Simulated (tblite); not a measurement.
# GeH2ClO2F2: molecular dynamics

The run: molecular dynamics of GeH2ClO2F2, multiplicity 2. Method and program: GFN2-xTB Langevin dynamics, gas phase (tblite 0.8.0).

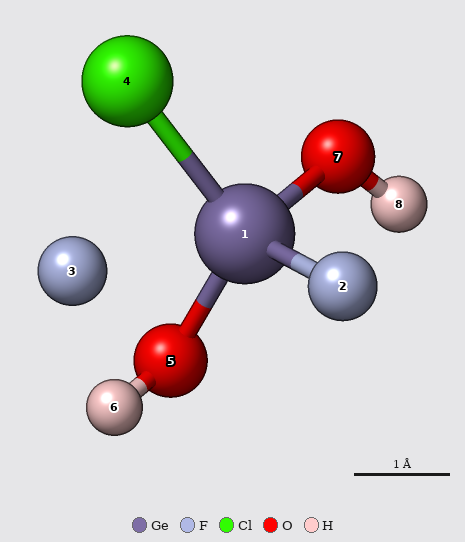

Fig. 1: The structure as given in the input (ball-and-stick view, seen at a tilt; atoms are numbered from 1 in the order of the input). Sticks mark near contacts.

Input:
```
{"job": {"kind": "md", "xc": "GFN2-xTB", "basis": "xTB", "temperature": 300.0, "steps": 3000}, "charge": 0, "multiplicity": 2, "parts": [{"atoms": "0-5", "charge": 0, "multiplicity": 1}, {"atoms": "6-7", "charge": 0, "multiplicity": 2}]}
Ge     0.455374     0.587798     0.498875
F      0.138338    -0.510250     1.797798
F     -0.925863    -1.085190    -0.822609
Cl    -1.367326     1.174413    -0.447832
O      1.676666    -0.055673    -0.496068
H      1.462988    -0.878727    -0.941268
O      0.939149     2.064789     1.192834
H      1.772608     2.105569     1.660332
```

The first line tells a small driver script what to run in tblite; the rest is the geometry in Å.

Hardware: 1 CPU thread, shared host.

Command:
```bash
OMP_NUM_THREADS=1 python <driver script> task.json out
```

What the program printed:
```
t/fs     T/K      E/eV
    0.0   428.3   -684.64718
   75.0   343.1   -684.35782
  150.0   400.9   -684.35358
  225.0   396.4   -684.24337
  300.0   346.7   -684.35892
  375.0   221.4   -684.39382
  450.0   283.6   -684.48423
  525.0   309.5   -684.38282
  600.0   407.5   -684.52442
  675.0   234.6   -684.46645
  750.0   290.5   -684.40278
  825.0   406.7   -684.44843
  900.0   331.4   -684.48098
  975.0   205.6   -684.44628
 1050.0   266.9   -684.36347
 1125.0   347.8   -684.43106
 1200.0   255.9   -684.48445
 1275.0   301.7   -684.37716
 1350.0   222.7   -684.45010
 1425.0   241.6   -684.41510
 1500.0   296.3   -684.42537
```

Trajectory as extended XYZ (Å, eV, eV/Å), 21 frames, from step=0 to step=3000:
```
8
Properties=species:S:1:pos:R:3:forces:R:3 step=0 time_fs=0.0 energy=-684.64718 temperature=428.3
Ge   -0.0636    0.1625    0.1936    0.0010  -0.0020   0.0020
F    -0.3807   -0.9356    1.4925    0.0000   0.0000  -0.0010
F    -1.4449   -1.5105   -1.1279   -0.0010   0.0030   0.0030
Cl   -1.8863    0.7491   -0.7531    0.0010  -0.0030  -0.0030
O     1.1577   -0.4810   -0.8013    0.0000  -0.0030  -0.0030
H     0.9440   -1.3041   -1.2465   -0.0010   0.0080   0.0030
O     0.4202    1.6394    0.8876    0.0020  -0.0010  -0.0020
H     1.2536    1.6802    1.3551   -0.0020  -0.0020   0.0000
8
Properties=species:S:1:pos:R:3:forces:R:3 step=150 time_fs=75.0 energy=-684.35782 temperature=343.1
Ge   -0.0393    0.2046    0.3399    0.2450   0.2120  -1.2120
F    -0.1442   -0.8779    1.6394   -0.1910  -0.2180   0.4060
F    -1.4296   -1.7278   -0.9171   -0.0100   0.4210   0.1340
Cl   -1.7404    0.7578   -0.8571   -0.1500  -0.3610   0.2930
O     1.0515   -0.4357   -0.8246   -0.7490  -1.8780   0.1320
H     0.7122   -1.3717   -1.0212    0.9110   1.6320   0.0630
O     0.3874    1.7394    0.8749   -0.8470   0.1810  -0.2940
H     1.1551    2.0166    1.3339    0.7910   0.0110   0.4780
8
Properties=species:S:1:pos:R:3:forces:R:3 step=300 time_fs=150.0 energy=-684.35358 temperature=400.9
Ge   -0.0319    0.1637    0.2987    0.5890   1.3180   0.6520
F    -0.3143   -0.7138    1.7161   -0.1090  -0.4830   0.3230
F    -1.4520   -1.5484   -0.7784    0.1270   0.0000  -0.0580
Cl   -1.8133    0.7524   -0.6910   -0.2310  -0.0400  -0.2670
O     1.3192   -0.4020   -0.5560   -0.5400  -0.9260  -1.8510
H     1.1383   -0.8616   -1.4360    0.3550   0.7040   1.6750
O     0.3863    1.7477    0.9004   -0.0460   0.0170   0.0590
H     0.7324    2.0429    1.7543   -0.1460  -0.5890  -0.5330
8
Properties=species:S:1:pos:R:3:forces:R:3 step=450 time_fs=225.0 energy=-684.24337 temperature=396.4
Ge   -0.0518    0.2294    0.3454    2.1260  -0.0820  -0.8140
F    -0.6084   -0.8029    1.5446   -0.1610  -0.2760   0.5900
F    -1.0166   -1.6527   -1.0488   -0.5080   0.1300  -0.0290
Cl   -1.7325    0.8329   -0.7191   -0.4070  -0.1290  -0.4020
O     1.2834   -0.5863   -0.5633   -0.9310  -0.2160   0.8960
H     1.1069   -1.5531   -0.5572    0.2670   0.9090  -0.2150
O     0.5960    1.6562    1.0631    0.9700   0.3580  -0.3330
H     1.5055    1.9852    0.8347   -1.3570  -0.6940   0.3080
8
Properties=species:S:1:pos:R:3:forces:R:3 step=600 time_fs=300.0 energy=-684.35892 temperature=346.7
Ge    0.0985    0.1377    0.2892   -0.2890   0.4650   0.2400
F    -0.8385   -0.7002    1.4669    0.2910  -0.5220   0.5800
F    -1.1181   -1.4369   -1.4782    0.2620  -0.3580  -0.0300
Cl   -1.6640    0.6011   -0.7832   -0.1570   0.7880  -0.4900
O     1.4363   -0.7283   -0.2798   -0.3570  -1.3980  -0.4710
H     1.2230   -1.6330   -0.6320    0.2860   1.1800   0.3340
O     0.6374    1.5809    1.0630    0.2250  -0.4710   0.3340
H     1.1606    1.3847    1.8597   -0.2600   0.3150  -0.4980
8
Properties=species:S:1:pos:R:3:forces:R:3 step=750 time_fs=375.0 energy=-684.39382 temperature=221.4
Ge   -0.0048    0.0916    0.2362   -0.9980   0.3100   0.4100
F    -0.3737   -0.8578    1.6327   -0.2630  -0.0610  -0.0080
F    -0.9762   -1.4299   -1.7077   -0.2210   0.3070   0.1550
Cl   -1.8267    0.7289   -0.7938    0.3700  -0.6460  -0.0470
O     1.2882   -0.6999   -0.4345    0.6150  -0.0660  -0.5440
H     1.0331   -1.2579   -1.1677    0.1730  -0.3220  -0.1790
O     0.3338    1.6127    0.8685   -0.7170   0.2090  -0.1350
H     1.2080    1.8846    1.0535    1.0410   0.2680   0.3480
8
Properties=species:S:1:pos:R:3:forces:R:3 step=900 time_fs=450.0 energy=-684.48423 temperature=283.6
Ge    0.0171    0.0911    0.3214    0.3670  -0.0970  -1.1000
F    -0.3185   -1.1061    1.5248   -0.1290   0.0580   0.0570
F    -1.2232   -1.3857   -1.7585    0.1080  -0.0910   0.0660
Cl   -1.6091    0.7089   -0.9642   -0.1250   0.1180   0.3150
O     1.2378   -0.4897   -0.7434   -0.1510   0.1730   0.4670
H     0.9668   -1.1298   -1.4075   -0.0440   0.0000   0.0740
O     0.5466    1.5192    1.0845   -0.0530  -0.2440  -0.8680
H     0.4796    1.5590    2.0193    0.0280   0.0840   0.9900
8
Properties=species:S:1:pos:R:3:forces:R:3 step=1050 time_fs=525.0 energy=-684.38282 temperature=309.5
Ge    0.0035   -0.0298    0.2482    0.6380  -0.9860  -0.1500
F    -0.6464   -1.2981    1.2655    0.1080   0.2180  -0.1950
F    -1.3105   -1.7151   -1.3229    0.0730   0.3670   0.0270
Cl   -1.5030    0.7275   -1.0504    0.1340  -0.1760   0.1820
O     1.4153   -0.5576   -0.6222   -0.0480   0.2690   0.2680
H     1.6046   -1.3876   -1.0676   -0.5460   0.1280   0.1580
O     0.5307    1.1128    1.3924   -2.0470   0.1790  -0.6730
H     1.4078    1.1875    1.6670    1.6870   0.0030   0.3830
8
Properties=species:S:1:pos:R:3:forces:R:3 step=1200 time_fs=600.0 energy=-684.52442 temperature=407.5
Ge    0.0821   -0.2158    0.2696   -0.0390  -0.1390  -0.2570
F    -0.6781   -1.3947    1.2597    0.1380   0.0560   0.2130
F    -0.9888   -1.6745   -1.2747    0.0840  -0.4540  -0.2570
Cl   -1.4329    0.5181   -1.1012    0.0140   0.2790   0.0150
O     1.5854   -0.7409   -0.3515   -0.0830   0.8070   0.5070
H     1.6439   -1.5383   -0.8472   -0.1200  -0.7100  -0.4230
O     0.2571    1.1922    1.1701   -0.5400   0.2060  -0.0260
H     1.0358    1.5234    1.5858    0.5470  -0.0450   0.2290
8
Properties=species:S:1:pos:R:3:forces:R:3 step=1350 time_fs=675.0 energy=-684.46645 temperature=234.6
Ge    0.0266   -0.1950    0.3992    0.8680   0.6900   0.4220
F    -0.3885   -1.3537    1.6124   -0.2370  -0.1360  -0.0390
F    -0.6171   -1.9493   -1.5202   -0.1410   0.3030   0.0600
Cl   -1.4044    0.3249   -1.0900   -0.0480  -0.2160   0.0560
O     1.5120   -0.6982   -0.2871   -0.1940   0.1060  -0.1650
H     1.4504   -1.1526   -1.1351    0.0630  -0.0390   0.2460
O     0.3333    1.2549    1.3745   -0.3940  -0.7620  -0.8240
H     0.4906    1.0377    2.2891    0.0820   0.0550   0.2430
8
Properties=species:S:1:pos:R:3:forces:R:3 step=1500 time_fs=750.0 energy=-684.40278 temperature=290.5
Ge    0.0283   -0.1224    0.4194    0.4850   0.2640  -0.3320
F    -0.5102   -1.3116    1.5095   -0.1520  -0.3600   0.3220
F    -0.7063   -2.0529   -1.4869    0.2830  -0.2760   0.1260
Cl   -1.5362   -0.0386   -1.0704    0.1640   0.5920   0.3490
O     1.6340   -0.6281   -0.0857   -0.6720  -0.2640   0.2430
H     1.7010   -1.5954   -0.1640   -0.0510   0.5280  -0.1390
O     0.1110    1.3546    1.3524   -0.6640  -0.7120  -0.8510
H     0.9880    1.5360    1.6515    0.6060   0.2280   0.2810
8
Properties=species:S:1:pos:R:3:forces:R:3 step=1650 time_fs=825.0 energy=-684.44843 temperature=406.7
Ge    0.0720   -0.2033    0.2499   -0.8210  -0.6750  -0.6450
F    -0.4081   -1.2958    1.5477    0.4150   0.1550  -0.1950
F    -0.6775   -2.1848   -1.4114    0.3400  -0.1200   0.1190
Cl   -1.6852   -0.2127   -1.0331    0.1410   0.2230   0.0780
O     1.5878   -0.4488   -0.4986   -0.3020  -1.3600   0.0330
H     1.6616   -1.3884   -0.7794    0.1730   0.8540   0.0410
O    -0.0477    1.3641    0.7773    0.2140   0.9900   1.0670
H     0.3200    1.6260    1.6352   -0.1590  -0.0660  -0.4980
8
Properties=species:S:1:pos:R:3:forces:R:3 step=1800 time_fs=900.0 energy=-684.48098 temperature=331.4
Ge   -0.0325   -0.3136    0.2302    0.6260   0.6980   0.5490
F     0.0589   -1.2986    1.7015   -0.1600   0.0360  -0.4620
F    -0.4808   -2.3989   -1.4539   -0.1940  -0.0020   0.0630
Cl   -1.7545   -0.4740   -0.9984   -0.1450  -0.0230   0.1900
O     1.3500   -0.5891   -0.7295    0.0970   0.6410   0.5500
H     1.3213   -1.3957   -1.2229    0.0960  -0.5840  -0.3770
O    -0.0091    1.3032    0.8996   -0.0850  -0.4340  -0.3780
H     0.7967    1.6566    1.2932   -0.2350  -0.3330  -0.1350
8
Properties=species:S:1:pos:R:3:forces:R:3 step=1950 time_fs=975.0 energy=-684.44628 temperature=205.6
Ge    0.0857   -0.3471    0.1905   -0.1200   0.4270   0.4580
F     0.1924   -1.3795    1.6096   -0.0860   0.2150  -0.1280
F    -0.7048   -2.7385   -1.3979    0.1150   0.3130   0.1030
Cl   -1.7060   -0.6747   -0.8712   -0.2390  -0.0100  -0.0180
O     1.4411   -0.7026   -0.7517   -0.0080   0.1160  -0.0850
H     1.2348   -1.4033   -1.3688    0.2700  -0.3090  -0.2210
O     0.0653    1.3068    0.7841    0.1680  -1.0070   0.0850
H     0.4863    1.3353    1.6521   -0.1010   0.2560  -0.1940
8
Properties=species:S:1:pos:R:3:forces:R:3 step=2100 time_fs=1050.0 energy=-684.36347 temperature=266.9
Ge    0.2180   -0.3773    0.1681    0.3530  -1.6340  -0.4620
F     0.4200   -1.2878    1.6594    0.0040  -0.1070  -0.2570
F    -0.5629   -2.6921   -1.3413    0.0500   0.4750   0.1920
Cl   -1.6794   -0.6073   -0.6930   -0.2060  -0.5250  -0.3410
O     1.5859   -0.5505   -0.8498   -0.5620  -0.3640   0.2050
H     1.5413   -1.4018   -1.2872    0.3290  -0.1310  -0.2640
O     0.0969    1.1566    0.6722   -0.4180   1.7600  -0.0710
H     0.4313    1.3682    1.5194    0.4500   0.5260   0.9980
8
Properties=species:S:1:pos:R:3:forces:R:3 step=2250 time_fs=1125.0 energy=-684.43106 temperature=347.8
Ge    0.2873   -0.3994    0.1873   -0.6210  -0.0300   0.7400
F     0.3372   -1.5110    1.5405    0.0340   0.1720   0.0200
F    -0.3935   -2.4170   -1.2648    0.2650  -0.7610  -0.2790
Cl   -1.6767   -0.8278   -0.5473   -0.4960   0.7200   0.1410
O     1.6261   -0.8149   -0.7331    0.3730  -0.3250  -0.3190
H     1.5594   -1.7580   -0.9700    0.2440   0.4750  -0.0760
O     0.2146    1.2026    0.8223   -0.6050  -0.8360  -0.4270
H     1.0645    1.5967    0.8838    0.8060   0.5830   0.2010
8
Properties=species:S:1:pos:R:3:forces:R:3 step=2400 time_fs=1200.0 energy=-684.48445 temperature=255.9
Ge    0.2600   -0.5194    0.3500   -0.0490   0.6650   0.1460
F     0.3161   -1.5449    1.7675    0.0860  -0.0720  -0.2590
F    -0.3494   -2.6493   -1.1880   -0.0580   0.3680   0.1860
Cl   -1.6486   -0.6650   -0.5694    0.1270  -0.2840  -0.1460
O     1.6911   -0.6343   -0.6014   -0.3600  -1.3080  -0.3330
H     1.7536   -1.5024   -1.0704    0.0480   0.9830   0.4410
O     0.2211    1.0932    1.0291    0.4700  -0.8390  -0.0840
H     1.0433    1.1583    1.5294   -0.2640   0.4870   0.0500
8
Properties=species:S:1:pos:R:3:forces:R:3 step=2550 time_fs=1275.0 energy=-684.37716 temperature=301.7
Ge    0.2168   -0.5160    0.4914   -0.9280  -1.7880  -0.6940
F     0.2786   -1.7662    1.7003   -0.0950   0.1210  -0.0130
F    -0.1043   -2.5877   -1.1455   -0.2310   0.2100   0.0810
Cl   -1.5823   -0.6870   -0.7287    0.3430  -0.3110   0.0870
O     1.6265   -0.6475   -0.3749    0.9500  -1.3440  -1.5350
H     1.7038   -1.4842   -0.9546   -0.1590   1.6650   1.2310
O    -0.1723    0.8938    1.2331    1.4940   1.9660   1.4180
H     0.5964    1.3443    1.6885   -1.3740  -0.5190  -0.5740
8
Properties=species:S:1:pos:R:3:forces:R:3 step=2700 time_fs=1350.0 energy=-684.45010 temperature=222.7
Ge    0.1113   -0.6686    0.5295    0.9520   1.2210   0.2410
F     0.2097   -2.0103    1.5341   -0.1190  -0.7260   0.5080
F     0.1682   -2.2990   -1.3303    0.2280  -0.2720  -0.0940
Cl   -1.4280   -0.7718   -0.8763   -0.4900   0.1960  -0.2510
O     1.7343   -0.3210    0.0684    1.0810  -1.3860  -0.5930
H     2.3730   -1.0542   -0.2257   -1.5400   1.3910   0.5240
O    -0.3957    0.6987    1.4598   -0.3570  -0.3990  -0.5350
H     0.0155    0.9307    2.2828    0.2450  -0.0230   0.2010
8
Properties=species:S:1:pos:R:3:forces:R:3 step=2850 time_fs=1425.0 energy=-684.41510 temperature=241.6
Ge    0.1612   -0.8142    0.5911    0.3290   0.1710  -0.3240
F     0.0047   -2.2954    1.5052    0.0310   0.1850  -0.1890
F     0.3489   -2.0697   -1.5399    0.5320  -0.4670  -0.1260
Cl   -1.2670   -0.6674   -1.0895   -0.1340   0.3260   0.4660
O     1.8312   -0.4618    0.2634    0.1300  -1.0150  -1.5730
H     2.2243   -0.9075   -0.5610   -0.8290   0.7930   1.6820
O    -0.4952    0.4460    1.5100   -0.3640  -0.0570  -1.4920
H    -0.4233    0.5897    2.4203    0.3050   0.0640   1.5550
8
Properties=species:S:1:pos:R:3:forces:R:3 step=3000 time_fs=1500.0 energy=-684.42537 temperature=296.3
Ge    0.1154   -0.7883    0.7022   -0.0250  -0.6010  -0.2520
F    -0.1871   -2.3442    1.5517    0.1600   0.6390  -0.2890
F     0.7723   -2.4573   -1.5616   -0.3650   0.2640   0.1600
Cl   -1.1030   -0.8002   -1.0817    0.2880  -0.1610   0.3420
O     1.7441   -0.6359    0.2302    0.3870  -1.0070  -0.4250
H     2.0475   -1.3863   -0.3507   -0.3360   1.0170   0.7190
O    -0.4121    0.4719    1.7112   -0.4320  -0.1130  -0.6100
H     0.0332    0.7329    2.5044    0.3230  -0.0380   0.3540
```

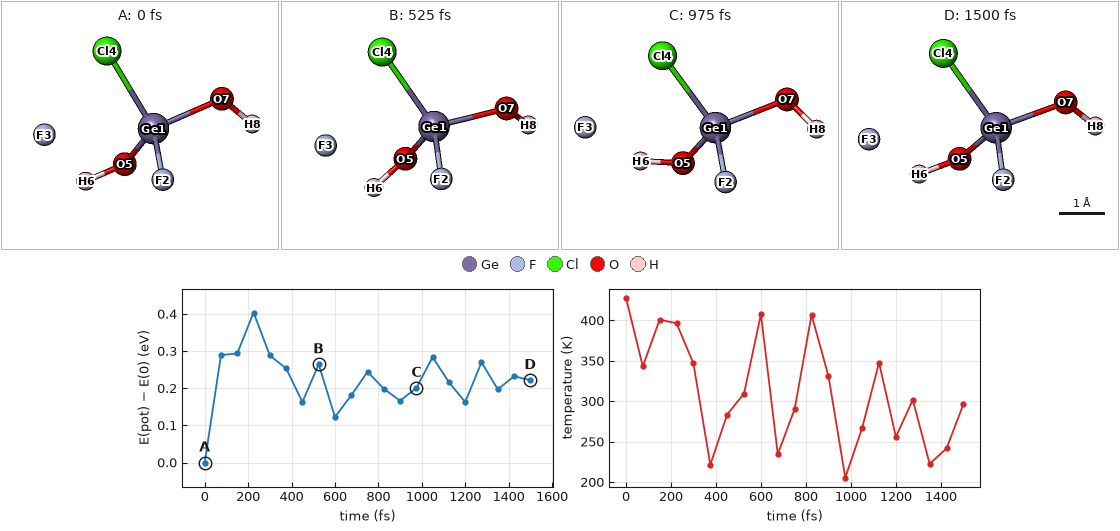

Fig. 2: Frames of the molecular dynamics (ball-and-stick, seen at a tilt) above the curves, on which the letters mark them. The trajectory kept here has 21 frames over 1500 fs. The temperature starts at 428 K, ranges from 206 to 428 K and averages 288 K over the second half. The potential energy ends 0.222 eV above its first value. After an unweighted best fit of the last frame on the first, the root-mean-square displacement is 0.20 Å, and F3 has moved furthest (0.39 Å).

Key numbers:

```csv
quantity,value
outcome,finished
mean temperature over the second half,288 K
trajectory,"21 frames kept, 1500 fs"
wall time,12 s
peak memory,0.18 GiB
```

Hardware used: one thread of AMD EPYC 9R45. The machine was shared with other jobs.
